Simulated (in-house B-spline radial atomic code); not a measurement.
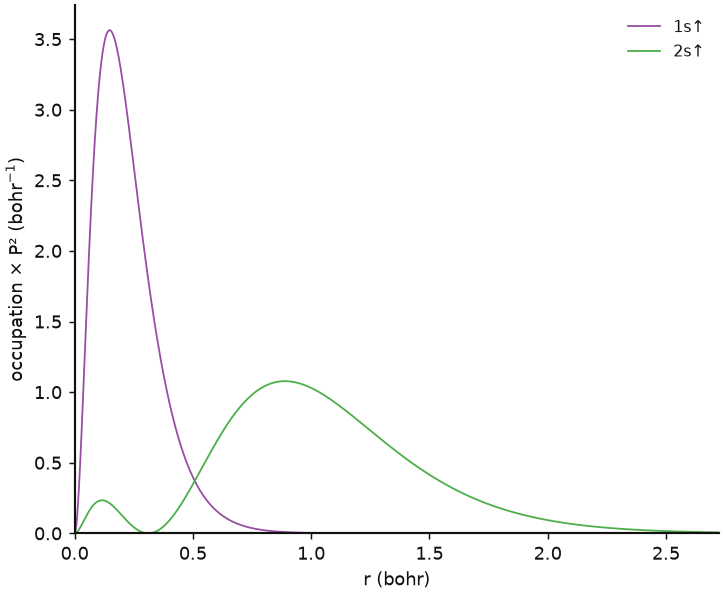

The N⁴⁺ ion; electrons: [He] 2s1 (high spin). Computed with an in-house B-spline radial code: non-relativistic BHandHLYP, spin-polarised, spherical fractional occupations, point nucleus, basis-set limit.

```
Z = 7
electrons = 3.0
configuration = [He] 2s1
hamiltonian = nr
method = bhandhlyp
spin_polarised = True
```

The run was one of a batch (task.json lists them), launched with:
```bash
python run_scf.py task.json out
```

The plot shows the radial probability densities P² of 1s up and 2s up, each times its occupation.

### What does the plot show?

1s up: outer maximum at 0.148 bohr, ⟨r⟩ = 0.227 bohr, 0 nodes, eigenvalue −502.2 eV; 2s up: outer maximum at 0.889 bohr, ⟨r⟩ = 1.05 bohr, 1 node, eigenvalue −93.8 eV.

Timing: a run of the calculation behind this took 0.07 s (wall time) on one thread (processor not recorded).
